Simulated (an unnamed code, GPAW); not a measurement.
**Geometry or basis: what sets the conductance of a Ga chain with one Si atom in line**

Wanted: T(E) of a Ga chain with one Si atom in line at a relaxed geometry in two programs, beside the unrelaxed structure.

Method: unnamed-code plane waves; relaxation of the junction with the lead ends held, in the first sound run; inputs show where later runs differ, in GPAW 26.7.0 and the unnamed code.

**1. Starting point**

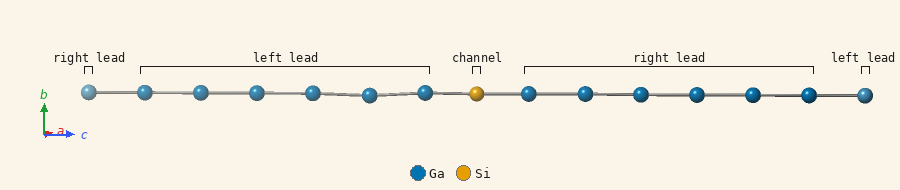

The starting structure, seen from the side, with the c axis across the page (gallium blue, silicon orange). Some periodic images of atoms are drawn too.

The cell holds 13 atoms: 12 Ga and 1 Si. Cell: a = 9.000 Å, b = 9.000 Å, c = 32.784 Å, α = 90.0°, β = 90.0°, γ = 90.0°. Regions: left lead, 6 atoms (6 Ga); channel, 1 atom (1 Si); right lead, 6 atoms (6 Ga). Vacuum lies along a and b. The structure is stacked along c, and the current runs across the ab planes.

**2. Relaxing the atoms**

Transmission follows bond lengths closely, so the atoms between the held lead ends are relaxed first, from a slightly shaken start that lets symmetry break.

input.yaml

```yaml
crystal:
  lattice:
    - [9.0, 0.0, 0.0]
    - [0.0, 9.0, 0.0]
    - [0.0, 0.0, 32.7838]
  atoms:
    - { symbol: Ga, position: [0.5, 0.5, 0.0388911597] }
    - { symbol: Ga, position: [0.5, 0.5, 0.116673479] }
    - { symbol: Ga, position: [0.5, 0.5, 0.1944557983] }
    - { symbol: Ga, position: [0.5, 0.5, 0.2722381176] }
    - { symbol: Ga, position: [0.5060891885, 0.4897388936, 0.350897148] }
    - { symbol: Ga, position: [0.5002321241, 0.5043941667, 0.4281556402] }
    - { symbol: Si, position: [0.5060908621, 0.5001058125, 0.4995276056] }
    - { symbol: Ga, position: [0.5019349497, 0.5014403562, 0.571870705] }
    - { symbol: Ga, position: [0.4991756539, 0.5023981356, 0.6506240729] }
    - { symbol: Ga, position: [0.5, 0.5, 0.7277618824] }
    - { symbol: Ga, position: [0.5, 0.5, 0.8055442017] }
    - { symbol: Ga, position: [0.5, 0.5, 0.883326521] }
    - { symbol: Ga, position: [0.5, 0.5, 0.9611088403] }
kpoints:
  mp_grid: { grid: [1, 1, 3] }
hamiltonian:
  xc: pbe
scf:
  occupations: { method: fermi_dirac, width: 0.1 }
relax:
  f_tol: 0.03
  max_steps: 80
  constraints: [{ sites: [0, 1, 2, 3, 9, 10, 11, 12] }]
```

On the command line:

```bash
$ dft run input.yaml --threads 4 --pin off --max-ram 8192MiB --backend cpu --events-out ev --progress --plain --runs-dir out
```

Numbers of over 12 decimals in the logs are rounded to 6 here.

The log of the run:

```text
Engine: dft, aarch64-unknown-linux-gnu
Pseudopotentials: kind: paw
Pseudopotential: Ga, paw, valence charge 13, recommended cutoff 420 eV (normal), Ga.paw
Pseudopotential: Si, paw, valence charge 4, recommended cutoff 420 eV (normal), Si.paw
Functional definition: PBE
  parameter kappa = 0.804
  parameter beta = 0.066725
  exchange = pbe_x(kappa = kappa, mu = beta*pi^2/3)
  correlation = pbe_c(beta = beta)
Crystal: 13 atoms, lattice volume = 2655.488 Å³
Basis set: ecut = 420 eV, 51857 PW (Γ), exchange–correlation on 128×128×450 points (8 copies of the dense FFT grid, shifted against one another)
Bands: 96, of which v1, the nominal top of the filled ones, is band 80 counted from 1 (79 counted from 0)
Symmetry: 1 space group operations
Space group: P1 (ITA 1), of the structure as read, at distance tolerance 1.4e-4 Å
k-points: 2 of 3 (time reversal used)
Non-local potential: Ga, projectors of the file, l = 0: 2, l = 1: 2, l = 2: 3, l = 3: 1
Non-local potential: Si, projectors of the file, l = 0: 2, l = 1: 2, l = 2: 2
PAW form: soft (Blöchl's): semilocal exchange-correlation on the pseudo side does not see the compensation charge
PAW one-centre angular grid: Ga, 590 points (default); XC on 64 Gauss nodes
PAW one-centre angular grid: Si, 110 points (default); XC on 64 Gauss nodes
Initial density: superposition of atomic densities (neutral atoms: chi_scale 0, normalization atom), corrected by the library's trained network
Initial wavefunctions: pseudopotential atomic-orbital guess
Functional: x = pbe(κ = 0.804, μ = 0.219515), c = pbe(β = 0.066725)
SCF iter   1: F=—  HF=-46014.768309 eV  |F-HF|=—  |Δ(HF+E_count)|=         —  Δρ=2.65e-3  dr2=2.02e0  ethr=1.77e-3  ⟨swp⟩=6.0  Hψ=657  notcnv=0
preconditioner: auto → LDOS  [metal: Δε(μ)=0.143 eV  Ē_g=13.439 eV  σ=0.100 eV  W_gap=0.34  n_scr=244 (ndim 8)  ℏωp=9.1 eV  f_vac=0.735  D(μ)=22.46/eV (n_scr^D=84)  β→1.0]
SCF iter   2: F=—  HF=-46014.677024 eV  |F-HF|=—  |Δ(HF+E_count)|=   9.13e-2  Δρ=2.11e-3  dr2=1.22e0  ethr=1.27e-3  ⟨swp⟩=3.0  Hψ=264  notcnv=0
SCF iter   3: F=—  HF=-46014.622989 eV  |F-HF|=—  |Δ(HF+E_count)|=   5.40e-2  Δρ=4.88e-4  dr2=1.12e-1  ethr=7.61e-4  ⟨swp⟩=2.5  Hψ=217  notcnv=0
SCF iter   4: F=—  HF=-46014.616989 eV  |F-HF|=—  |Δ(HF+E_count)|=   6.00e-3  Δρ=1.57e-4  dr2=4.25e-3  ethr=7.02e-5  ⟨swp⟩=1.5  Hψ=223  notcnv=0
SCF iter   5: F=—  HF=-46014.617016 eV  |F-HF|=—  |Δ(HF+E_count)|=   2.72e-5  Δρ=1.64e-4  dr2=9.86e-3  ethr=2.65e-6  ⟨swp⟩=2.0  Hψ=352  notcnv=0
SCF iter   6: F=—  HF=-46014.616616 eV  |F-HF|=—  |Δ(HF+E_count)|=   4.00e-4  Δρ=8.56e-5  dr2=1.62e-3  ethr=2.65e-6  ⟨swp⟩=2.0  Hψ=300  notcnv=0
SCF iter   7: F=—  HF=-46014.616489 eV  |F-HF|=—  |Δ(HF+E_count)|=   1.27e-4  Δρ=1.84e-5  dr2=9.11e-5  ethr=1.01e-6  ⟨swp⟩=2.0  Hψ=207  notcnv=0
SCF iter   8: F=-46014.616480 eV  HF=-46014.616485 eV  |F-HF|=4.55e-6  |Δ(HF+E_count)|=   4.27e-6  Δρ=7.71e-6  dr2=6.98e-6  ethr=1.41e-8  ⟨swp⟩=4.5  Hψ=580  notcnv=0
SCF 1 converged in 8 iterations: F = -46014.616480 eV  dr2 = 6.98e-6
  greatest PAW one-centre occupation: 0.995 electrons in one spin orbital (limit 2), on the Ga atom at site 4 (counted from 0), in its partial waves of l = 2
relax step   1: F+E_penalty+E_count = -46014.61647998 eV  Δ(F+E_penalty+E_count) = +0.000e0 eV  max|allowed force component| = 3.362e-1 eV/Å  Δτ_max = 0.0000 Å  (8 SCF iters, dr2 threshold 2.25e-5 eV, accepted)
Initial density: handed on by an earlier stage of this run
Initial wavefunctions: those handed on with the density
iter 1 solved again at ethr=7.17e-5 eV; its pass at ethr=3.10e-3 eV (dr2=1.15e-1 eV) is discarded
SCF iter   1: F=—  HF=-46014.661622 eV  |F-HF|=—  |Δ(HF+E_count)|=         —  Δρ=7.81e-4  dr2=1.13e-1  ethr=7.17e-5  ⟨swp⟩=1.5  Hψ=478  notcnv=0
preconditioner: auto → LDOS  [metal: Δε(μ)=0.135 eV  Ē_g=13.430 eV  σ=0.100 eV  W_gap=0.32  n_scr=244 (ndim 8)  ℏωp=9.1 eV  f_vac=0.736  D(μ)=22.02/eV (n_scr^D=84)  β→1.0]
SCF iter   2: F=—  HF=-46014.654407 eV  |F-HF|=—  |Δ(HF+E_count)|=   7.21e-3  Δρ=3.01e-4  dr2=9.48e-3  ethr=7.06e-5  ⟨swp⟩=2.0  Hψ=199  notcnv=0
SCF iter   3: F=—  HF=-46014.653616 eV  |F-HF|=—  |Δ(HF+E_count)|=   7.91e-4  Δρ=1.01e-4  dr2=9.28e-4  ethr=5.92e-6  ⟨swp⟩=2.0  Hψ=344  notcnv=0
SCF iter   4: F=—  HF=-46014.653516 eV  |F-HF|=—  |Δ(HF+E_count)|=   9.99e-5  Δρ=4.36e-5  dr2=1.92e-4  ethr=5.80e-7  ⟨swp⟩=2.0  Hψ=345  notcnv=0
SCF iter   5: F=—  HF=-46014.653502 eV  |F-HF|=—  |Δ(HF+E_count)|=   1.39e-5  Δρ=2.57e-5  dr2=3.51e-5  ethr=1.20e-7  ⟨swp⟩=2.0  Hψ=347  notcnv=0
SCF iter   6: F=—  HF=-46014.653495 eV  |F-HF|=—  |Δ(HF+E_count)|=   7.28e-6  Δρ=8.89e-6  dr2=8.58e-6  ethr=4.42e-9  ⟨swp⟩=4.5  Hψ=701  notcnv=0
SCF iter   7: F=-46014.653493 eV  HF=-46014.653494 eV  |F-HF|=1.12e-6  |Δ(HF+E_count)|=   4.48e-7  Δρ=4.37e-6  dr2=1.94e-6  ethr=4.42e-9  ⟨swp⟩=4.0  Hψ=553  notcnv=0
SCF 2 converged in 7 iterations: F = -46014.653493 eV  dr2 = 1.94e-6
  greatest PAW one-centre occupation: 0.995 electrons in one spin orbital (limit 2), on the Ga atom at site 8 (counted from 0), in its partial waves of l = 2
relax step   2: F+E_penalty+E_count = -46014.65349338 eV  Δ(F+E_penalty+E_count) = -3.701e-2 eV  max|allowed force component| = 1.833e-1 eV/Å  Δτ_max = 0.0946 Å  (7 SCF iters, dr2 threshold 7.07e-6 eV, accepted)
SCF iter   1: F=—  HF=-46014.741703 eV  |F-HF|=—  |Δ(HF+E_count)|=         —  Δρ=1.36e-3  dr2=3.19e-1  ethr=2.82e-3  ⟨swp⟩=4.0  Hψ=356  notcnv=0
preconditioner: auto → LDOS  [metal: Δε(μ)=0.100 eV  Ē_g=13.430 eV  σ=0.100 eV  W_gap=0.24  n_scr=244 (ndim 8)  ℏωp=9.1 eV  f_vac=0.736  D(μ)=21.23/eV (n_scr^D=84)  β→1.0]
SCF iter   2: F=—  HF=-46014.724286 eV  |F-HF|=—  |Δ(HF+E_count)|=   1.74e-2  Δρ=6.34e-4  dr2=6.40e-2  ethr=2.00e-4  ⟨swp⟩=2.0  Hψ=269  notcnv=0
SCF iter   3: F=—  HF=-46014.719427 eV  |F-HF|=—  |Δ(HF+E_count)|=   4.86e-3  Δρ=1.78e-4  dr2=4.82e-3  ethr=4.00e-5  ⟨swp⟩=2.0  Hψ=227  notcnv=0
SCF iter   4: F=—  HF=-46014.719233 eV  |F-HF|=—  |Δ(HF+E_count)|=   1.94e-4  Δρ=9.24e-5  dr2=6.88e-4  ethr=3.02e-6  ⟨swp⟩=2.0  Hψ=333  notcnv=0
SCF iter   5: F=—  HF=-46014.719158 eV  |F-HF|=—  |Δ(HF+E_count)|=   7.49e-5  Δρ=5.32e-5  dr2=1.54e-4  ethr=4.30e-7  ⟨swp⟩=2.0  Hψ=353  notcnv=0
SCF iter   6: F=—  HF=-46014.719129 eV  |F-HF|=—  |Δ(HF+E_count)|=   2.95e-5  Δρ=2.34e-5  dr2=7.37e-5  ethr=9.61e-8  ⟨swp⟩=2.0  Hψ=344  notcnv=0
SCF iter   7: F=—  HF=-46014.719127 eV  |F-HF|=—  |Δ(HF+E_count)|=   2.20e-6  Δρ=1.35e-5  dr2=1.95e-5  ethr=4.60e-8  ⟨swp⟩=2.0  Hψ=211  notcnv=0
SCF iter   8: F=—  HF=-46014.719124 eV  |F-HF|=—  |Δ(HF+E_count)|=   2.19e-6  Δρ=5.55e-6  dr2=3.36e-6  ethr=1.22e-8  ⟨swp⟩=2.0  Hψ=220  notcnv=0
SCF iter   9: F=-46014.719124 eV  HF=-46014.719124 eV  |F-HF|=2.61e-7  |Δ(HF+E_count)|=   3.53e-7  Δρ=2.46e-6  dr2=4.36e-7  ethr=1.31e-9  ⟨swp⟩=4.0  Hψ=575  notcnv=0
SCF 3 converged in 9 iterations: F = -46014.719124 eV  dr2 = 4.36e-7
relax step   3: F+E_penalty+E_count = -46014.71912376 eV  Δ(F+E_penalty+E_count) = -6.563e-2 eV  max|allowed force component| = 2.579e-1 eV/Å  Δτ_max = 0.1963 Å  (9 SCF iters, dr2 threshold 2.10e-6 eV, accepted)
[... from here on, the SCF cycles and remarks between the steps are left out ...]
relax step   4: F+E_penalty+E_count = -46014.78767308 eV  Δ(F+E_penalty+E_count) = -6.855e-2 eV  max|allowed force component| = 5.056e-1 eV/Å  Δτ_max = 0.1959 Å  (7 SCF iters, dr2 threshold 1.98e-5 eV, accepted)
relax step   5: F+E_penalty+E_count = -46014.89248569 eV  Δ(F+E_penalty+E_count) = -1.048e-1 eV  max|allowed force component| = 5.255e-1 eV/Å  Δτ_max = 0.2000 Å  (6 SCF iters, dr2 threshold 1.00e-4 eV, accepted)
relax step   6: F+E_penalty+E_count = -46015.00741340 eV  Δ(F+E_penalty+E_count) = -1.149e-1 eV  max|allowed force component| = 2.268e-1 eV/Å  Δτ_max = 0.1951 Å  (5 SCF iters, dr2 threshold 1.00e-4 eV, accepted)
relax step   7: F+E_penalty+E_count = -46015.06385920 eV  Δ(F+E_penalty+E_count) = -5.645e-2 eV  max|allowed force component| = 1.383e-1 eV/Å  Δτ_max = 0.1999 Å  (7 SCF iters, dr2 threshold 9.58e-6 eV, accepted)
relax step   8: F+E_penalty+E_count = -46015.10219906 eV  Δ(F+E_penalty+E_count) = -3.834e-2 eV  max|allowed force component| = 1.257e-1 eV/Å  Δτ_max = 0.1952 Å  (7 SCF iters, dr2 threshold 3.56e-6 eV, accepted)
relax step   9: F+E_penalty+E_count = -46015.13055739 eV  Δ(F+E_penalty+E_count) = -2.836e-2 eV  max|allowed force component| = 5.225e-2 eV/Å  Δτ_max = 0.1992 Å  (6 SCF iters, dr2 threshold 5.87e-6 eV, accepted)
relax step  10: F+E_penalty+E_count = -46015.14140411 eV  Δ(F+E_penalty+E_count) = -1.085e-2 eV  max|allowed force component| = 4.050e-2 eV/Å  Δτ_max = 0.1946 Å  (10 SCF iters, accepted)
relax step  11: F+E_penalty+E_count = -46015.15317165 eV  Δ(F+E_penalty+E_count) = -1.177e-2 eV  max|allowed force component| = 3.704e-2 eV/Å  Δτ_max = 0.1950 Å  (9 SCF iters, accepted)
relax step  12: F+E_penalty+E_count = -46015.16407572 eV  Δ(F+E_penalty+E_count) = -1.090e-2 eV  max|allowed force component| = 3.723e-2 eV/Å  Δτ_max = 0.1941 Å  (9 SCF iters, accepted)
relax step  13: F+E_penalty+E_count = -46015.17372061 eV  Δ(F+E_penalty+E_count) = -9.645e-3 eV  max|allowed force component| = 3.121e-2 eV/Å  Δτ_max = 0.1947 Å  (8 SCF iters, dr2 threshold 1.16e-6 eV, accepted)
relax step  14: F+E_penalty+E_count = -46015.18142972 eV  Δ(F+E_penalty+E_count) = -7.709e-3 eV  max|allowed force component| = 2.217e-2 eV/Å  Δτ_max = 0.1962 Å  (8 SCF iters, accepted)
relax step  15: F+E_penalty+E_count = -46015.18672552 eV  Δ(F+E_penalty+E_count) = -5.296e-3 eV  max|allowed force component| = 2.161e-2 eV/Å  Δτ_max = 0.1902 Å  (9 SCF iters, accepted)
relax step  16: F+E_penalty+E_count = -46015.18870880 eV  Δ(F+E_penalty+E_count) = -1.983e-3 eV  max|allowed force component| = 2.935e-2 eV/Å  Δτ_max = 0.1951 Å  (9 SCF iters, accepted)
SCF iter   1: F=—  HF=-46015.190109 eV  |F-HF|=—  |Δ(HF+E_count)|=         —  Δρ=3.38e-4  dr2=8.12e-3  ethr=1.55e-5  ⟨swp⟩=2.5  Hψ=323  notcnv=0
preconditioner: auto → LDOS  [metal: Δε(μ)=0.029 eV  Ē_g=13.341 eV  σ=0.100 eV  W_gap=0.07  n_scr=244 (ndim 8)  ℏωp=9.1 eV  f_vac=0.732  D(μ)=20.65/eV (n_scr^D=84)  β→1.0]
SCF iter   2: F=—  HF=-46015.189448 eV  |F-HF|=—  |Δ(HF+E_count)|=   6.60e-4  Δρ=1.30e-4  dr2=1.60e-3  ethr=5.07e-6  ⟨swp⟩=2.0  Hψ=270  notcnv=0
SCF iter   3: F=—  HF=-46015.189313 eV  |F-HF|=—  |Δ(HF+E_count)|=   1.35e-4  Δρ=3.40e-5  dr2=1.16e-4  ethr=9.98e-7  ⟨swp⟩=2.0  Hψ=240  notcnv=0
SCF iter   4: F=—  HF=-46015.189311 eV  |F-HF|=—  |Δ(HF+E_count)|=   2.17e-6  Δρ=1.09e-5  dr2=8.73e-6  ethr=7.25e-8  ⟨swp⟩=2.0  Hψ=246  notcnv=0
SCF iter   5: F=—  HF=-46015.189300 eV  |F-HF|=—  |Δ(HF+E_count)|=   1.09e-5  Δρ=6.81e-6  dr2=2.04e-6  ethr=5.46e-9  ⟨swp⟩=2.0  Hψ=360  notcnv=0
SCF iter   6: F=—  HF=-46015.189300 eV  |F-HF|=—  |Δ(HF+E_count)|=   3.18e-7  Δρ=2.60e-6  dr2=4.31e-7  ethr=1.28e-9  ⟨swp⟩=2.0  Hψ=349  notcnv=0
SCF iter   7: F=—  HF=-46015.189300 eV  |F-HF|=—  |Δ(HF+E_count)|=   3.77e-8  Δρ=1.13e-6  dr2=1.31e-7  ethr=6.25e-11  ⟨swp⟩=4.0  Hψ=680  notcnv=0
SCF iter   8: F=-46015.189300 eV  HF=-46015.189300 eV  |F-HF|=1.34e-8  |Δ(HF+E_count)|=   3.56e-9  Δρ=5.32e-7  dr2=2.65e-8  ethr=6.25e-11  ⟨swp⟩=4.0  Hψ=559  notcnv=0
SCF 17 converged in 8 iterations: F = -46015.189300 eV  dr2 = 2.65e-8
relax step  17: F+E_penalty+E_count = -46015.18929986 eV  Δ(F+E_penalty+E_count) = -5.911e-4 eV  max|allowed force component| = 1.332e-2 eV/Å  Δτ_max = 0.0375 Å  (8 SCF iters, accepted)
SCF converged after 8 iterations
Free energy (F): -46015.189300 eV
Harris-Foulkes:  -46015.189300 eV  (|F-HF|=1.34e-8)
Internal energy: -46014.524870 eV  (E = F + TS)
E sigma→0 (E₀):  -46014.857085 eV
Entropy (-TS):   -0.664430 eV (-51.110 meV/atom)
Fermi energy:    -2.610820 eV
--- Per-component energies (eV) ---
  E_band       = -2373.742466
  E_kinetic    = 1390.764334
  E_local      = -46891.354954  (includes V_loc(G=0)·N_el)
  E_nonlocal   = 5072.959429
  E_hartree    = 21796.198420
  E_xc         = -866.842432
  E_vxc        = -712.462587  (∫ρ·V_xc dr)
  E_paw        = -24312.854393  (= ΣΔE_a)
  E_vpaw       = -4826.043322  (= ΣTr[D̂ρ^β])
  E_aug_tail   = -0.001384  (compensation charges beyond the density's cutoff)
  E_ewald      = -2203.393890
  E_smearing   = -0.664430  (= −TS)
  E_closure    = -0.000000  (closes the sum)
  Σ components = -46015.189300   (vs F -46015.189300, Δ=0.00e0)
--- Forces (eV/Å), atoms counted from 1 ---
  atom   1  Ga    -0.03716803     0.00617440     0.03605767
  atom   2  Ga     0.03234881    -0.00491105     0.03503969
  atom   3  Ga     0.11376717    -0.02045169    -0.26072037
  atom   4  Ga    -0.11738677     0.01973979     0.43067756
  atom   5  Ga     0.00872928     0.00016722     0.00088964
  atom   6  Ga    -0.00435575     0.00022562     0.01331713
  atom   7  Si    -0.01036315    -0.00061728     0.01027795
  atom   8  Ga     0.01020839     0.00066346    -0.01107782
  atom   9  Ga    -0.00819118     0.00256548     0.01007367
  atom  10  Ga    -0.08420238     0.01353617    -0.49764309
  atom  11  Ga     0.08687836    -0.01590478     0.30744512
  atom  12  Ga     0.03709243    -0.00558113    -0.04649726
  atom  13  Ga    -0.02735305     0.00439261    -0.02781843
  max |Σ_I F_I| component: 2.15e-5 eV/Å
--- Relaxed structure (17 steps of the walk, 17 accepted, 0 SCFs on fresh bases) ---
  F+E_penalty+E_count = -46015.18929986 eV   max|allowed force component| = 1.332e-2 eV/Å
  atoms:
    - { symbol: Ga, position: [0.5, 0.5, 0.038891] }
    - { symbol: Ga, position: [0.5, 0.5, 0.116673479] }
    - { symbol: Ga, position: [0.5, 0.5, 0.1944557983] }
    - { symbol: Ga, position: [0.5, 0.5, 0.2722381176] }
    - { symbol: Ga, position: [0.614530, 0.479891, 0.351446] }
    - { symbol: Ga, position: [0.545833, 0.491840, 0.432504] }
    - { symbol: Si, position: [0.660387, 0.476167, 0.497368] }
    - { symbol: Ga, position: [0.541746, 0.491750, 0.561882] }
    - { symbol: Ga, position: [0.608160, 0.480854, 0.644359] }
    - { symbol: Ga, position: [0.5, 0.5, 0.7277618824] }
    - { symbol: Ga, position: [0.5, 0.5, 0.805544] }
    - { symbol: Ga, position: [0.5, 0.5, 0.883326521] }
    - { symbol: Ga, position: [0.5, 0.5, 0.961109] }
```

Elapsed: 2.7 min, on 4 threads of Arm Neoverse V2, shared host; peak memory 2.6 GiB; 10 min of CPU time.

Step by step:

```
step  energy less that of the first step (eV)  largest force component (eV/Å)
   1                                   0.0000                          0.3362
   2                                  -0.0370                          0.1833
   3                                  -0.1026                          0.2579
   4                                  -0.1712                          0.5056
   5                                  -0.2760                          0.5255
   6                                  -0.3909                          0.2268
   7                                  -0.4474                          0.1383
   8                                  -0.4857                          0.1257
   9                                  -0.5141                          0.0522
  10                                  -0.5249                          0.0405
  11                                  -0.5367                          0.0370
  12                                  -0.5476                          0.0372
  13                                  -0.5572                          0.0312
  14                                  -0.5649                          0.0222
  15                                  -0.5702                          0.0216
  16                                  -0.5722                          0.0293
  17                                  -0.5728                          0.0133
```

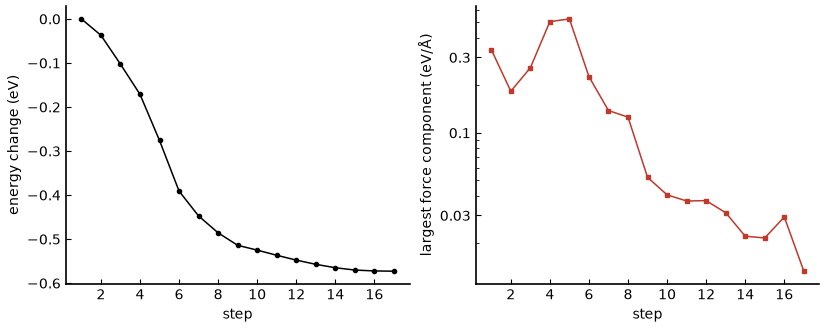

Energy and largest force along the relaxation.

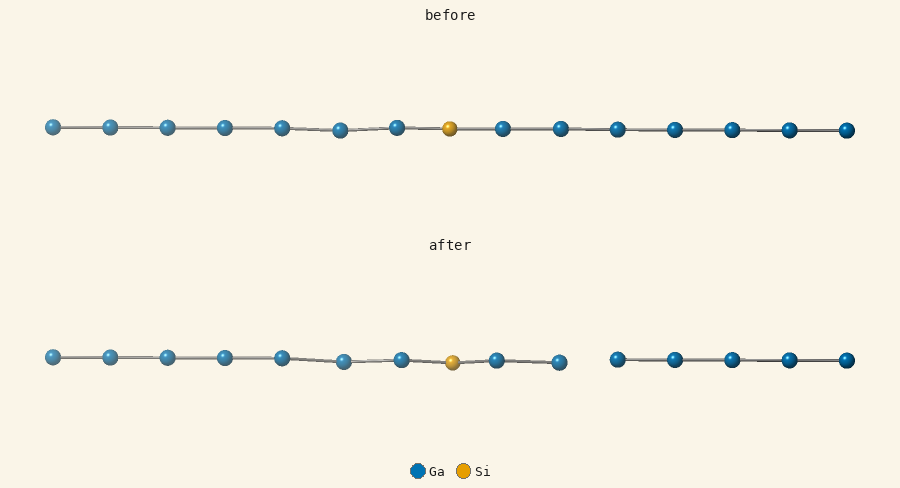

The structure before and after the relaxation, drawn at the same scale.

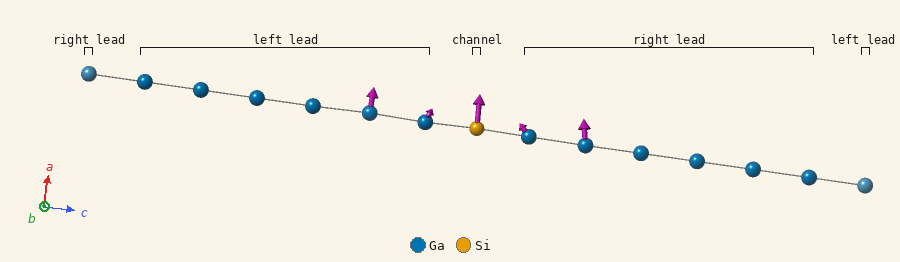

Displacements in the relaxation, scaled; the longest in the cell stands for 1.41 Å. Some periodic images of atoms are drawn too.

The atoms that moved most (Å):

```
atom     dx      dy      dz  length
 Si7  1.389  -0.215  -0.071   1.407
 Ga9  0.981  -0.194  -0.205   1.021
 Ga5  0.976  -0.089   0.018   0.980
 Ga8  0.358  -0.087  -0.327   0.493
 Ga6  0.410  -0.113   0.143   0.449
```

Numbers from this step:

```yaml
free_energy: -46015.1893 eV
smearing_term_ts: 0.6644 eV
symmetry_operations: 1
```

The relaxation lowered the energy of the cell by 0.573 eV.

[end of part 1 of 4]

[Logs are printed without paths, hosts, clocks, repeated set-up lines and the standing remarks that a program may print on its own settings, such as how far it seeks lower states.]

[Hosts, paths, dates, database ids (printed as entryN), source tags and the programs' standing remarks are cut or masked in the printed files.]
